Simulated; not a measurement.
# Scatterers in a linear Co chain, part 3 of 8

Wanted: T(E), conductance and thermopower of the chain with each of a few defects.

DFT PBEsol, plane waves, PAW; relaxation of a chain's period (the session's first sound run).

So far, conductance of the lead as this run defines it (G₀): step 3 (the wire at its relaxed period) 3.50.

### 4. Relaxation of the scattering region, 15 atoms

This step: DFT PBEsol, plane waves, PAW; relaxation of a junction in a chain, ends held.

System of this step: linear Co chain, F placed at the side, top site. The cell holds 15 atoms: 14 Co and 1 F. Cell: a = 7.500 Å, b = 7.500 Å, c = 29.724 Å, α = 90.0°, β = 90.0°, γ = 90.0°. Regions: held atoms, 7 atoms (7 Co); free atoms, 8 atoms (7 Co and 1 F). Vacuum lies along a and b. The structure's axis is c.

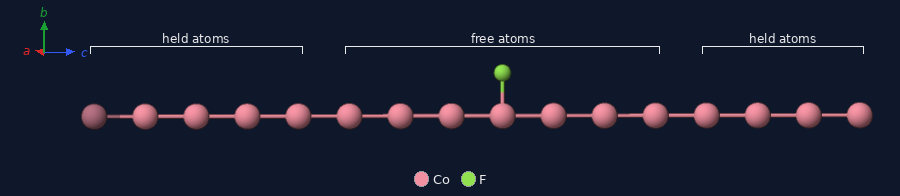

The cell of this step (cobalt pink, fluorine green). Some periodic images of atoms are drawn too.

8 atoms at the defect are free to relax, while 7 stay where the perfect chain has them, so that the ends still repeat as a lead.

input.yaml

```yaml
crystal:
  lattice:
    - [7.5, 0.0, 0.0]
    - [0.0, 7.5, 0.0]
    - [0.0, 0.0, 29.7240627711]
  atoms:
    - { symbol: Co, position: [0.5, 0.5, 0.0], spin: 2.02 }
    - { symbol: Co, position: [0.5, 0.5, 0.071428571], spin: 2.02 }
    - { symbol: Co, position: [0.5, 0.5, 0.142857143], spin: 2.02 }
    - { symbol: Co, position: [0.5, 0.5, 0.214285714], spin: 2.02 }
    - { symbol: Co, position: [0.5, 0.5, 0.285714286], spin: 2.02 }
    - { symbol: Co, position: [0.5, 0.5, 0.357142857], spin: 2.02 }
    - { symbol: Co, position: [0.5, 0.5, 0.428571429], spin: 2.02 }
    - { symbol: Co, position: [0.5, 0.5, 0.5], spin: 2.02 }
    - { symbol: Co, position: [0.5, 0.5, 0.571428571], spin: 2.02 }
    - { symbol: Co, position: [0.5, 0.5, 0.642857143], spin: 2.02 }
    - { symbol: Co, position: [0.5, 0.5, 0.714285714], spin: 2.02 }
    - { symbol: Co, position: [0.5, 0.5, 0.785714286], spin: 2.02 }
    - { symbol: Co, position: [0.5, 0.5, 0.857142857], spin: 2.02 }
    - { symbol: Co, position: [0.5, 0.5, 0.928571429], spin: 2.02 }
    - { symbol: F, position: [0.5, 0.73668, 0.5] }
magnetization:
  spin_polarized: true
kpoints:
  mp_grid: { grid: [1, 1, 3] }
scf:
  occupations: { method: fermi_dirac, width: 0.05 }
hamiltonian:
  xc: pbesol
relax:
  constraints: [{ sites: [0, 1, 2, 3, 11, 12, 13] }]
  f_tol: 0.03
  max_steps: 40
```

Started as:

```console
$ dft run input.yaml --threads 4 --pin off --max-ram 8192MiB --backend cpu --events-out ev --progress --plain --runs-dir out
```

Numbers of over 12 decimals in the logs are rounded to 6 here.

Log:

```text
[...]
Crystal: 15 atoms, lattice volume = 1671.979 Å³
Basis set: ecut = 420 eV, 32699 PW (Γ), exchange–correlation on 108×108×400 points (8 copies of the dense FFT grid, shifted against one another)
Bands: 164, of which v1, the nominal top of the filled ones, is band 123 counted from 1 (122 counted from 0)
Symmetry: 4 space group operations
[...]
k-points: 2 of 3
[...]
Starting moments: Σ|m| = 28.28 μB on 14 of 15 sites
[...]
SCF iter   1: F=—  HF=-72035.805408 eV  |F-HF|=—  |Δ(HF+E_count)|=         —  Δρ=3.05e-2 (↑3.05e-2 ↓1.40e-2)  dr2=1.84e1  dr2_m=5.20e0  M=32.349 μB ∫|m|=32.424 μB  β_m=0.30  ethr=3.10e-3  ⟨swp⟩=7.5  Hψ=2724  notcnv=0  defer=21
[...]
SCF iter  12: F=-72052.643286 eV  HF=-72052.643293 eV  |F-HF|=7.02e-6  |Δ(HF+E_count)|=   9.44e-6  Δρ=2.33e-5 (↑1.69e-5 ↓2.33e-5)  dr2=1.04e-5  dr2_m=2.65e-6  M=31.103 μB ∫|m|=31.510 μB  ethr=6.54e-9  ⟨swp⟩=2.0  Hψ=1999  notcnv=0
SCF 1 converged in 12 iterations: F = -72052.643286 eV  dr2 = 1.04e-5
[...]
relax step   1: F+E_penalty+E_count = -72052.64328572 eV  Δ(F+E_penalty+E_count) = +0.000e0 eV  max|allowed force component| = 4.927e-1 eV/Å  Δτ_max = 0.0000 Å  (12 SCF iters, dr2 threshold 2.25e-5 eV, accepted)
[...]
Starting moments: Σ|m| = 28.28 μB on 14 of 15 sites; this step starts from the density that it was given
[...]
SCF iter   8: F=-72052.671520 eV  HF=-72052.671527 eV  |F-HF|=7.72e-6  |Δ(HF+E_count)|=   2.42e-7  Δρ=1.79e-5 (↑5.04e-6 ↓1.79e-5)  dr2=8.58e-6  dr2_m=8.37e-7  M=31.094 μB ∫|m|=31.499 μB  ethr=5.53e-9  ⟨swp⟩=2.2  Hψ=1893  notcnv=0
SCF 2 converged in 8 iterations: F = -72052.671520 eV  dr2 = 8.58e-6
relax step   2: F+E_penalty+E_count = -72052.67151972 eV  Δ(F+E_penalty+E_count) = -2.823e-2 eV  max|allowed force component| = 4.142e-1 eV/Å  Δτ_max = 0.0737 Å  (8 SCF iters, dr2 threshold 1.52e-5 eV, accepted)
SCF iter   1: F=—  HF=-72052.543333 eV  |F-HF|=—  |Δ(HF+E_count)|=         —  Δρ=8.18e-3 (↑5.60e-3 ↓8.18e-3)  dr2=4.14e-1  dr2_m=4.18e-1  M=31.013 μB ∫|m|=31.435 μB  β_m=0.30  ethr=1.96e-3  ⟨swp⟩=5.2  Hψ=1805  notcnv=0  defer=51
[...]
SCF iter   9: F=-72052.756167 eV  HF=-72052.756172 eV  |F-HF|=4.55e-6  |Δ(HF+E_count)|=   6.79e-7  Δρ=1.50e-5 (↑3.76e-6 ↓1.50e-5)  dr2=5.51e-6  dr2_m=6.42e-7  M=31.074 μB ∫|m|=31.480 μB  ethr=3.47e-9  ⟨swp⟩=2.2  Hψ=2052  notcnv=0
SCF 3 converged in 9 iterations: F = -72052.756167 eV  dr2 = 5.51e-6
[...]
relax step   3: F+E_penalty+E_count = -72052.75616740 eV  Δ(F+E_penalty+E_count) = -8.465e-2 eV  max|allowed force component| = 2.211e-1 eV/Å  Δτ_max = 0.1949 Å  (9 SCF iters, dr2 threshold 1.07e-5 eV, accepted)
[... from here on, the SCF cycles and remarks between the steps are left out ...]
relax step   4: F+E_penalty+E_count = -72052.85101143 eV  Δ(F+E_penalty+E_count) = -9.484e-2 eV  max|allowed force component| = 3.250e-1 eV/Å  Δτ_max = 0.1951 Å  (9 SCF iters, dr2 threshold 1.39e-5 eV, accepted)
relax step   5: F+E_penalty+E_count = -72052.96261594 eV  Δ(F+E_penalty+E_count) = -1.116e-1 eV  max|allowed force component| = 4.982e-1 eV/Å  Δτ_max = 0.1923 Å  (9 SCF iters, dr2 threshold 3.01e-5 eV, accepted)
relax step   6: F+E_penalty+E_count = -72053.09836423 eV  Δ(F+E_penalty+E_count) = -1.357e-1 eV  max|allowed force component| = 3.583e-1 eV/Å  Δτ_max = 0.2000 Å  (8 SCF iters, dr2 threshold 1.00e-4 eV, accepted)
relax step   7: F+E_penalty+E_count = -72053.16371676 eV  Δ(F+E_penalty+E_count) = -6.535e-2 eV  max|allowed force component| = 4.215e-1 eV/Å  Δτ_max = 0.1962 Å  (9 SCF iters, dr2 threshold 6.64e-5 eV, accepted)
relax step   8: F+E_penalty+E_count = -72053.30302299 eV  Δ(F+E_penalty+E_count) = -1.393e-1 eV  max|allowed force component| = 2.675e-1 eV/Å  Δτ_max = 0.2000 Å  (9 SCF iters, dr2 threshold 9.19e-5 eV, accepted)
relax step   9: F+E_penalty+E_count = -72053.34226153 eV  Δ(F+E_penalty+E_count) = -3.924e-2 eV  max|allowed force component| = 4.063e-1 eV/Å  Δτ_max = 0.1951 Å  (10 SCF iters, dr2 threshold 2.88e-5 eV, accepted)
relax step  10: F+E_penalty+E_count = -72053.38660107 eV  Δ(F+E_penalty+E_count) = -4.434e-2 eV  max|allowed force component| = 4.014e-1 eV/Å  Δτ_max = 0.1916 Å  (8 SCF iters, dr2 threshold 6.65e-5 eV, accepted)
relax step  11: F+E_penalty+E_count = -72053.41178497 eV  Δ(F+E_penalty+E_count) = -2.518e-2 eV  max|allowed force component| = 3.028e-1 eV/Å  Δτ_max = 0.1252 Å  (8 SCF iters, dr2 threshold 1.00e-4 eV, accepted)
relax step  12: F+E_penalty+E_count = -72053.41667009 eV  Δ(F+E_penalty+E_count) = -4.885e-3 eV  max|allowed force component| = 9.302e-2 eV/Å  Δτ_max = 0.0939 Å  (8 SCF iters, dr2 threshold 5.22e-5 eV, accepted)
SCF iter   1: F=—  HF=-72053.403081 eV  |F-HF|=—  |Δ(HF+E_count)|=         —  Δρ=2.07e-3 (↑1.50e-3 ↓2.07e-3)  dr2=1.64e-2  dr2_m=4.05e-2  M=30.883 μB ∫|m|=31.816 μB  β_m=0.30  ethr=1.43e-4  ⟨swp⟩=4.0  Hψ=1318  notcnv=0  defer=68
[...]
SCF iter  11: F=-72053.420058 eV  HF=-72053.420058 eV  |F-HF|=6.38e-8  |Δ(HF+E_count)|=   2.49e-9  Δρ=2.06e-6 (↑3.79e-7 ↓2.06e-6)  dr2=7.15e-8  dr2_m=1.38e-8  M=30.884 μB ∫|m|=31.805 μB  ethr=3.52e-11  ⟨swp⟩=2.0  Hψ=1809  notcnv=0
SCF 13 converged in 11 iterations: F = -72053.420058 eV  dr2 = 7.15e-8
relax step  13: F+E_penalty+E_count = -72053.42005757 eV  Δ(F+E_penalty+E_count) = -3.387e-3 eV  max|allowed force component| = 1.749e-2 eV/Å  Δτ_max = 0.0363 Å  (11 SCF iters, accepted)
SCF converged after 11 iterations
Magnetization: 30.8840 μB (137.9420 up, 107.0580 down)
Absolute magnetization: 31.8084 μB (∫|ρ↑−ρ↓|, with the PAW one-centre terms)
[...]
Per-site moments (μB) at R_I (Å): [(2.015271, 0.875798), (2.018430, 0.875798), (2.034646, 0.875798), (2.031125, 0.875798), (2.003909, 0.888786), (1.991307, 0.880519), (2.039572, 0.880519), (1.896607, 0.726327), (2.039572, 0.880519), (1.991307, 0.880519), (2.003909, 0.888786), (2.031125, 0.875798), (2.034646, 0.875798), (2.018430, 0.875798), (0.140469, 0.726327)]
Free energy (F): -72053.420058 eV
[...]
Internal energy: -72053.284148 eV  (E = F + TS)
E sigma→0 (E₀):  -72053.352103 eV
Entropy (-TS):   -0.135910 eV (-9.061 meV/atom)
Fermi energy:    -2.305526 eV
[...]
--- Forces (eV/Å), atoms counted from 1 ---
  atom   1  Co     0.00000000    -0.00296355     0.00000000
  atom   2  Co     0.00000000    -0.00510638    -0.06420348
  atom   3  Co     0.00000000     0.03553880     0.44073479
  atom   4  Co     0.00000000    -0.02617769     0.79342343
  atom   5  Co    -0.00000000     0.00044153     0.00512380
  atom   6  Co     0.00000000    -0.01243146     0.00190594
  atom   7  Co     0.00000000     0.01748512    -0.01181448
  atom   8  Co     0.00000000    -0.00140204     0.00000000
  atom   9  Co     0.00000000     0.01748512     0.01181448
  atom  10  Co     0.00000000    -0.01243146    -0.00190594
  atom  11  Co    -0.00000000     0.00044153    -0.00512380
  atom  12  Co    -0.00000000    -0.02617769    -0.79342343
  atom  13  Co     0.00000000     0.03553880    -0.44073479
  atom  14  Co     0.00000000    -0.00510638     0.06420348
  atom  15  F      0.00000000    -0.01519489     0.00000000
  max |Σ_I F_I| component: 6.06e-5 eV/Å
--- Relaxed structure (13 steps of the walk, 13 accepted, 0 SCFs on fresh bases) ---
  F+E_penalty+E_count = -72053.42005757 eV   max|allowed force component| = 1.749e-2 eV/Å
  atoms:
    - { symbol: Co, position: [0.5, 0.5, 0.0] }
    - { symbol: Co, position: [0.5, 0.5, 0.071429] }
    - { symbol: Co, position: [0.5, 0.5, 0.142857143] }
    - { symbol: Co, position: [0.5, 0.5, 0.214286] }
    - { symbol: Co, position: [0.5, 0.574110, 0.292325] }
    - { symbol: Co, position: [0.5, 0.433985, 0.355606] }
    - { symbol: Co, position: [0.5, 0.564632, 0.419406] }
    - { symbol: Co, position: [0.5, 0.539800, 0.5] }
    - { symbol: Co, position: [0.5, 0.564632, 0.580594] }
    - { symbol: Co, position: [0.5, 0.433985, 0.644394] }
    - { symbol: Co, position: [0.5, 0.574110, 0.707675] }
    - { symbol: Co, position: [0.5, 0.5, 0.785714] }
    - { symbol: Co, position: [0.5, 0.5, 0.857142857] }
    - { symbol: Co, position: [0.5, 0.5, 0.928571429] }
    - { symbol: F, position: [0.5, 0.774572, 0.5] }
```

The job ended after 9.9 min (4 threads of Arm Neoverse V1, shared host; peak memory 4.1 GiB; 30 min of CPU time).

Step by step:

```csv
step,energy less that of the first step (eV),largest force component (eV/Å)
1,0.0000,0.4927
2,-0.0282,0.4142
3,-0.1129,0.2211
4,-0.2077,0.3250
5,-0.3193,0.4982
6,-0.4551,0.3583
7,-0.5204,0.4215
8,-0.6597,0.2675
9,-0.6990,0.4063
10,-0.7433,0.4014
11,-0.7685,0.3028
12,-0.7734,0.0930
13,-0.7768,0.0175
```

The run keeps the 4 symmetry operations that it works with, so distortions that break them were not tested.

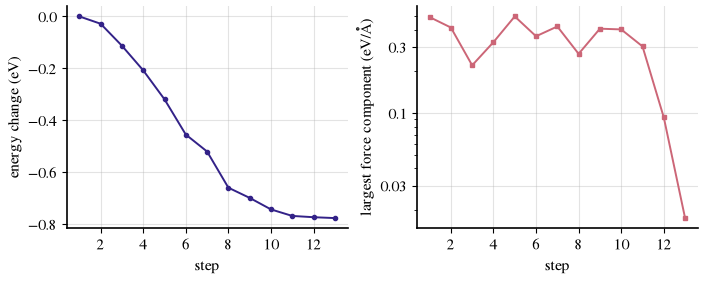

Energy and largest force along the relaxation.

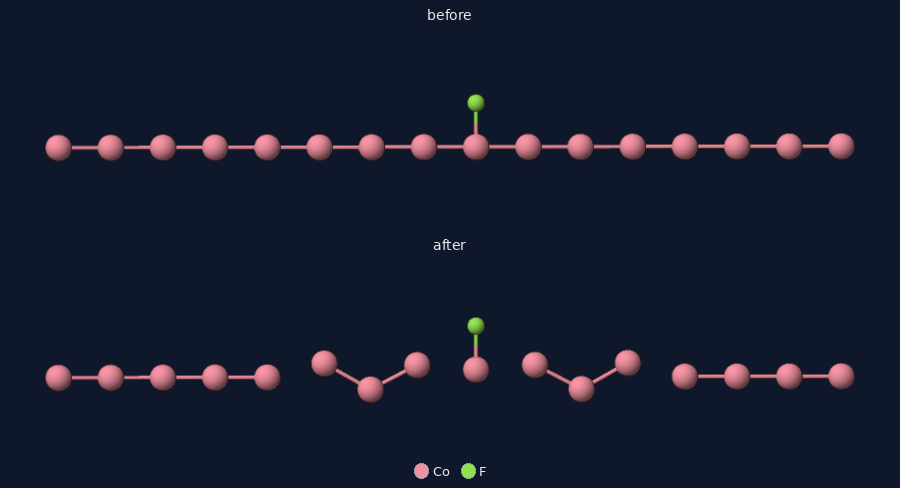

Before and after, at one scale.

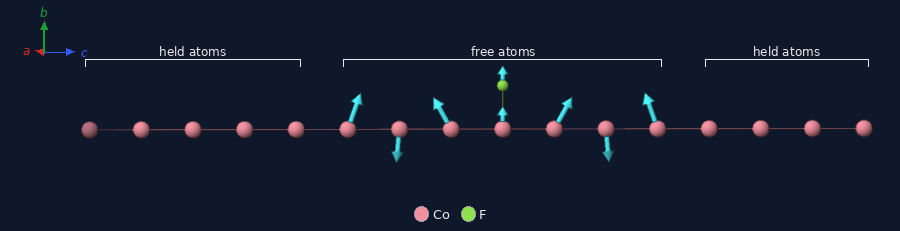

Displacements in the relaxation, exaggerated; the longest in the cell stands for 0.59 Å. Some periodic images of atoms are drawn too.

The atoms that moved most (Å):

```csv
atom,dx,dy,dz,length
Co11,0.000,0.556,-0.197,0.590
Co5,0.000,0.556,0.197,0.590
Co9,0.000,0.485,0.272,0.556
Co7,0.000,0.485,-0.272,0.556
Co10,0.000,-0.495,0.046,0.497
Co6,0.000,-0.495,-0.046,0.497
Co8,0.000,0.298,0.000,0.298
F15,0.000,0.284,0.000,0.284
```

Numbers from this step:

```yaml
energy_at_zero_smearing: -72053.3521 eV
total_moment: 30.88 μB
absolute_moment: 31.81 μB
```

Site moment by atom:

```csv
atom,site moment (μB)
Co1,2.02
Co2,2.02
Co3,2.03
Co4,2.03
Co5,2.00
Co6,1.99
Co7,2.04
Co8,1.90
Co9,2.04
Co10,1.99
Co11,2.00
Co12,2.03
Co13,2.03
Co14,2.02
F15,0.14
```

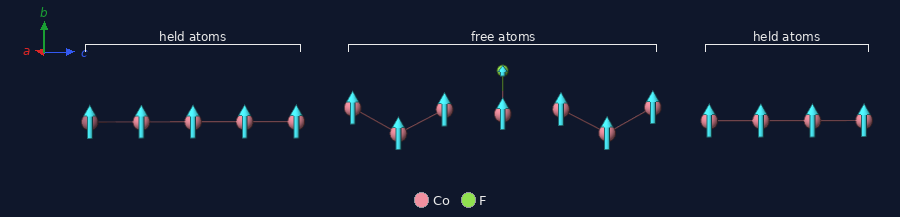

Site moment as arrows, the longest 2.04 μB. Up and down stand for the sign. Arrows give size and sign along the axis of quantisation, drawn up and down the page. Each arrow also spans its atom, so small moments look longer than they are. Some periodic images of atoms are drawn too.

The largest force component on a free atom ends at 0.017 eV/Å, under the limit of 0.03. F ends nearest to Co at 1.76 Å; its sphere holds +0.14 μB. 6 atoms of the wire itself, hydrogen apart, moved by over 0.45 Å, up to 0.59 Å.

(Part 3 of 8 ends here.)

[Logs are printed without paths, hosts, clocks, repeated set-up lines and the standing remarks that a program may print on its own settings, such as how far it seeks lower states.]

[Hosts, paths, dates, database ids (printed as entryN), source tags and the programs' standing remarks are cut or masked in the printed files.]
